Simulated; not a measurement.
**Run report: WH5ClO2, molecular dynamics (part 1 of 4)**

WH5ClO2, computed with RKS PBE-D4/def2-SVP.

It belongs to a series of runs on one base structure; here: dynamics from the last frame of an earlier run. Figures and captions count atoms from 1; the log counts them from 0 in places.

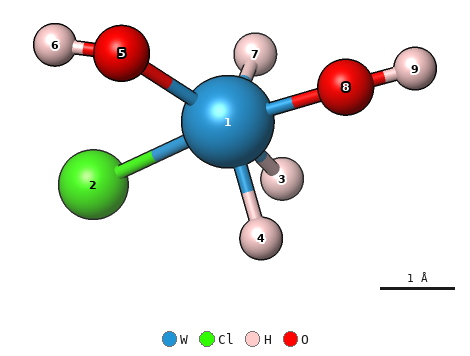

The input geometry (ball-and-stick view, seen at a tilt; atoms are numbered from 1 in the order of the input). Sticks mark near contacts. Bond lengths as drawn: Cl–W 2.44 Å, H–O 0.96 to 0.99 Å, H–W 1.66 to 1.71 Å and O–W 1.80 to 1.94 Å.

## The input
```yaml
crystal:
  periodic: [false, false, false]
  atoms:
    - { symbol: W, position_ang: [-0.286915, 0.080484, -0.156164] }
    - { symbol: Cl, position_ang: [-0.144176, -0.131253, 2.273106] }
    - { symbol: H, position_ang: [1.375898, -0.152282, 0.191225] }
    - { symbol: H, position_ang: [0.75878, 1.342659, 0.091345] }
    - { symbol: O, position_ang: [-2.18898, -0.091396, 0.205755] }
    - { symbol: H, position_ang: [-2.623354, -0.374119, 1.015984] }
    - { symbol: H, position_ang: [0.303028, -1.466791, -0.18962] }
    - { symbol: O, position_ang: [0.059713, 0.142125, -1.921567] }
    - { symbol: H, position_ang: [0.611796, -0.147577, -2.695683] }
basis:
  gaussian: { orbitals: def2-SVP }
hamiltonian:
  xc: pbe
  dispersion: d4
md:
  timestep: 1.0
  n_steps: 250
  ensemble: nve
  temperature: 200.0
  initial_velocities: maxwell_boltzmann
  seed: 921588
```

Command:
```bash
dft run input.yaml --threads 2 --pin off --max-ram 3072MiB --backend cpu --events-out ev --progress --plain --runs-dir out
```

## Output
```
Engine: dft, aarch64-unknown-linux-gnu
Functional definition: PBE
  parameter kappa = 0.804
  parameter beta = 0.06672455060314922
  exchange = pbe_x(kappa = kappa, mu = beta*pi^2/3)
  correlation = pbe_c(beta = beta)
1078 factors; their error is unknown
mean field evaluation 1: about -18500.2908 eV, gradient 7.4e1 eV
mean field evaluation 2: about -18368.7222 eV, gradient 2.4e2 eV
mean field evaluation 4: about -18507.3544 eV, gradient 3.4e1 eV
mean field evaluation 8: about -18510.2100 eV, gradient 5.0e-1 eV
mean field evaluation 16: about -18510.1584 eV, gradient 2.6e-3 eV
mean field -18510.15841297 eV, -680.2357750405 hartree, gradient 3.7e-5 eV, S^2 0.000000; 0 other end points of the search recorded, 0 dependent functions left out
the calculation of the forces begins
reference -18510.15847490 eV, -680.2357773165 hartree; 26, 26 occupied and 77, 77 virtual orbitals, 1078 factors
md step     0: t =     0.00 fs  T =   200.0 K  F+E_penalty+E_count = -18510.36998103 eV  E_kin = 0.180964 eV  conserved = -18510.18901703 eV  (30 SCF iters)
these checks for a lower state are left out or cut short: starts, cluster_reference, orbital_swaps, neighbouring_geometries, increment
1078 factors; their error is unknown
mean field -18510.16312506 eV, -680.2359482068 hartree, gradient 2.7e-5 eV, S^2 0.000000; 0 other end points of the search recorded, 0 dependent functions left out
the calculation of the forces begins
reference -18510.16318701 eV, -680.2359504833 hartree; 26, 26 occupied and 77, 77 virtual orbitals, 1078 factors
md step     1: t =     1.00 fs  T =   204.8 K  F+E_penalty+E_count = -18510.37490917 eV  E_kin = 0.185265 eV  conserved = -18510.18964449 eV  (33 SCF iters, 15 dispersion substeps)
[... from here on the SCF iterations and repeated set-up lines of each step are left out, up to the last step ...]
md step     2: t =     2.00 fs  T =   202.9 K  F+E_penalty+E_count = -18510.37369533 eV  E_kin = 0.183605 eV  conserved = -18510.19009005 eV  (34 SCF iters, 15 dispersion substeps)
md step     3: t =     3.00 fs  T =   189.9 K  F+E_penalty+E_count = -18510.36099637 eV  E_kin = 0.171842 eV  conserved = -18510.18915485 eV  (33 SCF iters, 15 dispersion substeps)
md step     4: t =     4.00 fs  T =   176.7 K  F+E_penalty+E_count = -18510.34862190 eV  E_kin = 0.159856 eV  conserved = -18510.18876612 eV  (33 SCF iters, 15 dispersion substeps)
md step     5: t =     5.00 fs  T =   169.0 K  F+E_penalty+E_count = -18510.34214722 eV  E_kin = 0.152910 eV  conserved = -18510.18923747 eV  (33 SCF iters, 15 dispersion substeps)
md step     6: t =     6.00 fs  T =   162.8 K  F+E_penalty+E_count = -18510.33628604 eV  E_kin = 0.147315 eV  conserved = -18510.18897141 eV  (33 SCF iters, 15 dispersion substeps)
md step     7: t =     7.00 fs  T =   161.1 K  F+E_penalty+E_count = -18510.33439475 eV  E_kin = 0.145756 eV  conserved = -18510.18863840 eV  (33 SCF iters, 15 dispersion substeps)
md step     8: t =     8.00 fs  T =   168.5 K  F+E_penalty+E_count = -18510.34130771 eV  E_kin = 0.152436 eV  conserved = -18510.18887123 eV  (33 SCF iters, 15 dispersion substeps)
md step     9: t =     9.00 fs  T =   182.3 K  F+E_penalty+E_count = -18510.35410573 eV  E_kin = 0.164914 eV  conserved = -18510.18919131 eV  (33 SCF iters, 15 dispersion substeps)
md step    10: t =    10.00 fs  T =   196.7 K  F+E_penalty+E_count = -18510.36744486 eV  E_kin = 0.177973 eV  conserved = -18510.18947184 eV  (33 SCF iters, 15 dispersion substeps)
md step    11: t =    11.00 fs  T =   207.7 K  F+E_penalty+E_count = -18510.37718220 eV  E_kin = 0.187903 eV  conserved = -18510.18927877 eV  (33 SCF iters, 15 dispersion substeps)
md step    12: t =    12.00 fs  T =   218.2 K  F+E_penalty+E_count = -18510.38629664 eV  E_kin = 0.197469 eV  conserved = -18510.18882787 eV  (33 SCF iters, 15 dispersion substeps)
md step    13: t =    13.00 fs  T =   232.4 K  F+E_penalty+E_count = -18510.39976155 eV  E_kin = 0.210317 eV  conserved = -18510.18944477 eV  (33 SCF iters, 15 dispersion substeps)
md step    14: t =    14.00 fs  T =   243.2 K  F+E_penalty+E_count = -18510.40967202 eV  E_kin = 0.220028 eV  conserved = -18510.18964442 eV  (33 SCF iters, 15 dispersion substeps)
md step    15: t =    15.00 fs  T =   248.0 K  F+E_penalty+E_count = -18510.41331879 eV  E_kin = 0.224414 eV  conserved = -18510.18890443 eV  (33 SCF iters, 15 dispersion substeps)
md step    16: t =    16.00 fs  T =   255.9 K  F+E_penalty+E_count = -18510.42039577 eV  E_kin = 0.231537 eV  conserved = -18510.18885896 eV  (32 SCF iters, 15 dispersion substeps)
md step    17: t =    17.00 fs  T =   267.4 K  F+E_penalty+E_count = -18510.43166057 eV  E_kin = 0.241932 eV  conserved = -18510.18972824 eV  (33 SCF iters, 15 dispersion substeps)
md step    18: t =    18.00 fs  T =   270.7 K  F+E_penalty+E_count = -18510.43511535 eV  E_kin = 0.244902 eV  conserved = -18510.19021339 eV  (32 SCF iters, 17 dispersion substeps)
md step    19: t =    19.00 fs  T =   258.9 K  F+E_penalty+E_count = -18510.42395944 eV  E_kin = 0.234258 eV  conserved = -18510.18970118 eV  (33 SCF iters, 17 dispersion substeps)
md step    20: t =    20.00 fs  T =   240.5 K  F+E_penalty+E_count = -18510.40631787 eV  E_kin = 0.217608 eV  conserved = -18510.18870982 eV  (33 SCF iters, 17 dispersion substeps)
md step    21: t =    21.00 fs  T =   229.5 K  F+E_penalty+E_count = -18510.39639642 eV  E_kin = 0.207643 eV  conserved = -18510.18875310 eV  (34 SCF iters, 17 dispersion substeps)
md step    22: t =    22.00 fs  T =   225.0 K  F+E_penalty+E_count = -18510.39324613 eV  E_kin = 0.203551 eV  conserved = -18510.18969479 eV  (34 SCF iters, 17 dispersion substeps)
md step    23: t =    23.00 fs  T =   215.3 K  F+E_penalty+E_count = -18510.38418660 eV  E_kin = 0.194786 eV  conserved = -18510.18940073 eV  (33 SCF iters, 17 dispersion substeps)
md step    24: t =    24.00 fs  T =   203.5 K  F+E_penalty+E_count = -18510.37260967 eV  E_kin = 0.184156 eV  conserved = -18510.18845382 eV  (34 SCF iters, 17 dispersion substeps)
md step    25: t =    25.00 fs  T =   202.0 K  F+E_penalty+E_count = -18510.37136041 eV  E_kin = 0.182801 eV  conserved = -18510.18855931 eV  (34 SCF iters, 17 dispersion substeps)
md step    26: t =    26.00 fs  T =   209.2 K  F+E_penalty+E_count = -18510.37885205 eV  E_kin = 0.189326 eV  conserved = -18510.18952600 eV  (33 SCF iters, 17 dispersion substeps)
md step    27: t =    27.00 fs  T =   211.8 K  F+E_penalty+E_count = -18510.38138639 eV  E_kin = 0.191614 eV  conserved = -18510.18977227 eV  (34 SCF iters, 17 dispersion substeps)
md step    28: t =    28.00 fs  T =   206.8 K  F+E_penalty+E_count = -18510.37584959 eV  E_kin = 0.187081 eV  conserved = -18510.18876875 eV  (34 SCF iters, 17 dispersion substeps)
md step    29: t =    29.00 fs  T =   208.7 K  F+E_penalty+E_count = -18510.37692164 eV  E_kin = 0.188870 eV  conserved = -18510.18805164 eV  (34 SCF iters, 17 dispersion substeps)
md step    30: t =    30.00 fs  T =   227.0 K  F+E_penalty+E_count = -18510.39437793 eV  E_kin = 0.205360 eV  conserved = -18510.18901825 eV  (34 SCF iters, 17 dispersion substeps)
md step    31: t =    31.00 fs  T =   248.6 K  F+E_penalty+E_count = -18510.41483173 eV  E_kin = 0.224965 eV  conserved = -18510.18986670 eV  (33 SCF iters, 17 dispersion substeps)
md step    32: t =    32.00 fs  T =   262.1 K  F+E_penalty+E_count = -18510.42627115 eV  E_kin = 0.237170 eV  conserved = -18510.18910136 eV  (32 SCF iters, 17 dispersion substeps)
md step    33: t =    33.00 fs  T =   276.5 K  F+E_penalty+E_count = -18510.43866081 eV  E_kin = 0.250208 eV  conserved = -18510.18845303 eV  (33 SCF iters, 17 dispersion substeps)
md step    34: t =    34.00 fs  T =   300.3 K  F+E_penalty+E_count = -18510.46102186 eV  E_kin = 0.271703 eV  conserved = -18510.18931841 eV  (34 SCF iters, 17 dispersion substeps)
md step    35: t =    35.00 fs  T =   320.8 K  F+E_penalty+E_count = -18510.48089376 eV  E_kin = 0.290248 eV  conserved = -18510.19064532 eV  (34 SCF iters, 17 dispersion substeps)
md step    36: t =    36.00 fs  T =   319.7 K  F+E_penalty+E_count = -18510.47957067 eV  E_kin = 0.289232 eV  conserved = -18510.19033915 eV  (32 SCF iters, 17 dispersion substeps)
md step    37: t =    37.00 fs  T =   302.3 K  F+E_penalty+E_count = -18510.46206563 eV  E_kin = 0.273547 eV  conserved = -18510.18851863 eV  (34 SCF iters, 17 dispersion substeps)
md step    38: t =    38.00 fs  T =   294.0 K  F+E_penalty+E_count = -18510.45408427 eV  E_kin = 0.265991 eV  conserved = -18510.18809375 eV  (33 SCF iters, 17 dispersion substeps)
md step    39: t =    39.00 fs  T =   300.0 K  F+E_penalty+E_count = -18510.46131524 eV  E_kin = 0.271487 eV  conserved = -18510.18982862 eV  (34 SCF iters, 17 dispersion substeps)
md step    40: t =    40.00 fs  T =   297.7 K  F+E_penalty+E_count = -18510.45990737 eV  E_kin = 0.269369 eV  conserved = -18510.19053808 eV  (33 SCF iters, 17 dispersion substeps)
md step    41: t =    41.00 fs  T =   276.3 K  F+E_penalty+E_count = -18510.43929823 eV  E_kin = 0.250013 eV  conserved = -18510.18928542 eV  (34 SCF iters, 17 dispersion substeps)
md step    42: t =    42.00 fs  T =   252.3 K  F+E_penalty+E_count = -18510.41668715 eV  E_kin = 0.228328 eV  conserved = -18510.18835884 eV  (33 SCF iters, 17 dispersion substeps)
md step    43: t =    43.00 fs  T =   239.1 K  F+E_penalty+E_count = -18510.40545928 eV  E_kin = 0.216362 eV  conserved = -18510.18909741 eV  (34 SCF iters, 17 dispersion substeps)
md step    44: t =    44.00 fs  T =   226.3 K  F+E_penalty+E_count = -18510.39502712 eV  E_kin = 0.204730 eV  conserved = -18510.19029735 eV  (34 SCF iters, 17 dispersion substeps)
md step    45: t =    45.00 fs  T =   198.0 K  F+E_penalty+E_count = -18510.36885445 eV  E_kin = 0.179114 eV  conserved = -18510.18974027 eV  (34 SCF iters, 17 dispersion substeps)
md step    46: t =    46.00 fs  T =   163.6 K  F+E_penalty+E_count = -18510.33584688 eV  E_kin = 0.148001 eV  conserved = -18510.18784599 eV  (33 SCF iters, 17 dispersion substeps)
md step    47: t =    47.00 fs  T =   148.9 K  F+E_penalty+E_count = -18510.32253278 eV  E_kin = 0.134687 eV  conserved = -18510.18784586 eV  (34 SCF iters, 17 dispersion substeps)
md step    48: t =    48.00 fs  T =   153.9 K  F+E_penalty+E_count = -18510.32892664 eV  E_kin = 0.139233 eV  conserved = -18510.18969379 eV  (33 SCF iters, 17 dispersion substeps)
md step    49: t =    49.00 fs  T =   154.1 K  F+E_penalty+E_count = -18510.32948973 eV  E_kin = 0.139418 eV  conserved = -18510.19007137 eV  (32 SCF iters, 17 dispersion substeps)
md step    50: t =    50.00 fs  T =   142.6 K  F+E_penalty+E_count = -18510.31794065 eV  E_kin = 0.129055 eV  conserved = -18510.18888577 eV  (32 SCF iters, 17 dispersion substeps)
md step    51: t =    51.00 fs  T =   135.4 K  F+E_penalty+E_count = -18510.31088468 eV  E_kin = 0.122537 eV  conserved = -18510.18834747 eV  (32 SCF iters, 17 dispersion substeps)
md step    52: t =    52.00 fs  T =   140.5 K  F+E_penalty+E_count = -18510.31636022 eV  E_kin = 0.127112 eV  conserved = -18510.18924804 eV  (33 SCF iters, 17 dispersion substeps)
md step    53: t =    53.00 fs  T =   144.9 K  F+E_penalty+E_count = -18510.32134284 eV  E_kin = 0.131128 eV  conserved = -18510.19021500 eV  (34 SCF iters, 17 dispersion substeps)
md step    54: t =    54.00 fs  T =   136.3 K  F+E_penalty+E_count = -18510.31268770 eV  E_kin = 0.123367 eV  conserved = -18510.18932094 eV  (32 SCF iters, 17 dispersion substeps)
md step    55: t =    55.00 fs  T =   128.6 K  F+E_penalty+E_count = -18510.30401676 eV  E_kin = 0.116386 eV  conserved = -18510.18763069 eV  (32 SCF iters, 17 dispersion substeps)
md step    56: t =    56.00 fs  T =   143.6 K  F+E_penalty+E_count = -18510.31839427 eV  E_kin = 0.129923 eV  conserved = -18510.18847083 eV  (33 SCF iters, 17 dispersion substeps)
md step    57: t =    57.00 fs  T =   169.2 K  F+E_penalty+E_count = -18510.34371793 eV  E_kin = 0.153126 eV  conserved = -18510.19059208 eV  (33 SCF iters, 17 dispersion substeps)
md step    58: t =    58.00 fs  T =   176.1 K  F+E_penalty+E_count = -18510.34971045 eV  E_kin = 0.159295 eV  conserved = -18510.19041534 eV  (31 SCF iters, 17 dispersion substeps)
md step    59: t =    59.00 fs  T =   164.1 K  F+E_penalty+E_count = -18510.33715337 eV  E_kin = 0.148446 eV  conserved = -18510.18870762 eV  (34 SCF iters, 17 dispersion substeps)
md step    60: t =    60.00 fs  T =   156.9 K  F+E_penalty+E_count = -18510.33008810 eV  E_kin = 0.142003 eV  conserved = -18510.18808532 eV  (33 SCF iters, 17 dispersion substeps)
md step    61: t =    61.00 fs  T =   164.2 K  F+E_penalty+E_count = -18510.33778309 eV  E_kin = 0.148553 eV  conserved = -18510.18923016 eV  (33 SCF iters, 17 dispersion substeps)
md step    62: t =    62.00 fs  T =   169.7 K  F+E_penalty+E_count = -18510.34389889 eV  E_kin = 0.153567 eV  conserved = -18510.19033200 eV  (34 SCF iters, 17 dispersion substeps)
md step    63: t =    63.00 fs  T =   160.1 K  F+E_penalty+E_count = -18510.33393452 eV  E_kin = 0.144830 eV  conserved = -18510.18910477 eV  (33 SCF iters, 17 dispersion substeps)
md step    64: t =    64.00 fs  T =   153.8 K  F+E_penalty+E_count = -18510.32631815 eV  E_kin = 0.139153 eV  conserved = -18510.18716548 eV  (34 SCF iters, 17 dispersion substeps)
md step    65: t =    65.00 fs  T =   175.3 K  F+E_penalty+E_count = -18510.34709204 eV  E_kin = 0.158637 eV  conserved = -18510.18845512 eV  (32 SCF iters, 17 dispersion substeps)
md step    66: t =    66.00 fs  T =   207.0 K  F+E_penalty+E_count = -18510.37826592 eV  E_kin = 0.187329 eV  conserved = -18510.19093666 eV  (34 SCF iters, 17 dispersion substeps)
md step    67: t =    67.00 fs  T =   214.8 K  F+E_penalty+E_count = -18510.38500201 eV  E_kin = 0.194326 eV  conserved = -18510.19067593 eV  (34 SCF iters, 17 dispersion substeps)
md step    68: t =    68.00 fs  T =   200.5 K  F+E_penalty+E_count = -18510.37018959 eV  E_kin = 0.181458 eV  conserved = -18510.18873155 eV  (34 SCF iters, 17 dispersion substeps)
md step    69: t =    69.00 fs  T =   192.8 K  F+E_penalty+E_count = -18510.36236107 eV  E_kin = 0.174493 eV  conserved = -18510.18786854 eV  (34 SCF iters, 17 dispersion substeps)
md step    70: t =    70.00 fs  T =   205.0 K  F+E_penalty+E_count = -18510.37447419 eV  E_kin = 0.185512 eV  conserved = -18510.18896200 eV  (33 SCF iters, 17 dispersion substeps)
md step    71: t =    71.00 fs  T =   221.3 K  F+E_penalty+E_count = -18510.39046163 eV  E_kin = 0.200242 eV  conserved = -18510.19021924 eV  (33 SCF iters, 17 dispersion substeps)
md step    72: t =    72.00 fs  T =   225.1 K  F+E_penalty+E_count = -18510.39284500 eV  E_kin = 0.203675 eV  conserved = -18510.18916982 eV  (33 SCF iters, 17 dispersion substeps)
md step    73: t =    73.00 fs  T =   230.2 K  F+E_penalty+E_count = -18510.39597065 eV  E_kin = 0.208295 eV  conserved = -18510.18767543 eV  (33 SCF iters, 17 dispersion substeps)
md step    74: t =    74.00 fs  T =   253.2 K  F+E_penalty+E_count = -18510.41845615 eV  E_kin = 0.229097 eV  conserved = -18510.18935912 eV  (33 SCF iters, 17 dispersion substeps)
md step    75: t =    75.00 fs  T =   272.0 K  F+E_penalty+E_count = -18510.43732323 eV  E_kin = 0.246088 eV  conserved = -18510.19123502 eV  (33 SCF iters, 17 dispersion substeps)
md step    76: t =    76.00 fs  T =   261.4 K  F+E_penalty+E_count = -18510.42665136 eV  E_kin = 0.236540 eV  conserved = -18510.19011133 eV  (32 SCF iters, 17 dispersion substeps)
md step    77: t =    77.00 fs  T =   236.6 K  F+E_penalty+E_count = -18510.40218115 eV  E_kin = 0.214120 eV  conserved = -18510.18806120 eV  (32 SCF iters, 17 dispersion substeps)
md step    78: t =    78.00 fs  T =   228.4 K  F+E_penalty+E_count = -18510.39438077 eV  E_kin = 0.206621 eV  conserved = -18510.18776005 eV  (32 SCF iters, 17 dispersion substeps)
md step    79: t =    79.00 fs  T =   241.6 K  F+E_penalty+E_count = -18510.40796123 eV  E_kin = 0.218611 eV  conserved = -18510.18934982 eV  (33 SCF iters, 17 dispersion substeps)
md step    80: t =    80.00 fs  T =   253.6 K  F+E_penalty+E_count = -18510.41978394 eV  E_kin = 0.229450 eV  conserved = -18510.19033432 eV  (33 SCF iters, 17 dispersion substeps)
md step    81: t =    81.00 fs  T =   252.0 K  F+E_penalty+E_count = -18510.41668961 eV  E_kin = 0.228022 eV  conserved = -18510.18866732 eV  (32 SCF iters, 17 dispersion substeps)
md step    82: t =    82.00 fs  T =   258.4 K  F+E_penalty+E_count = -18510.42149660 eV  E_kin = 0.233794 eV  conserved = -18510.18770270 eV  (32 SCF iters, 17 dispersion substeps)
md step    83: t =    83.00 fs  T =   282.8 K  F+E_penalty+E_count = -18510.44605215 eV  E_kin = 0.255840 eV  conserved = -18510.19021213 eV  (32 SCF iters, 17 dispersion substeps)
```

The PBE-D4/def2-SVP dynamics run behind this (9 atoms in its input) took 10 min (wall time) on 2 threads of Arm Neoverse V1, with a peak memory of 0.14 GiB. The host was shared, and the program was a development build.
